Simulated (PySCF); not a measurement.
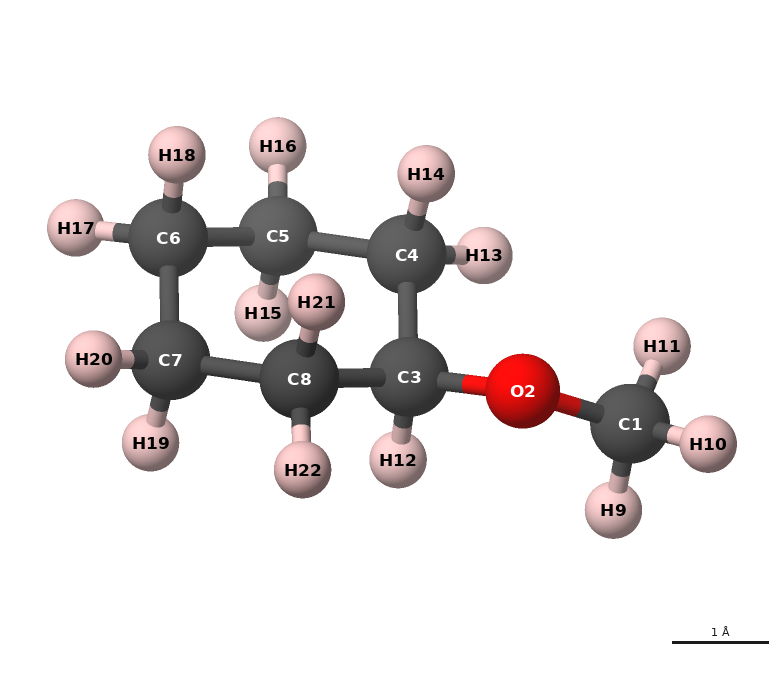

Numbered structure. Computed geometry: PBE0-D3(BJ)/def2-SVP optimisation. No frequency run is at hand to confirm it as a minimum.

Give the bond lengths. Leave out bonds to hydrogen.

```
 bond  length (Å)   order
C1–O2       1.392  single
O2–C3       1.405  single
C3–C4       1.528  single
C3–C8       1.520  single
C4–C5       1.525  single
C5–C6       1.525  single
C6–C7       1.525  single
C7–C8       1.524  single
```

Time and hardware: the PBE0-D3(BJ)/def2-SVP geometry optimisation behind this (22 atoms in its input) took 38 s (wall time) on one thread (processor not recorded).
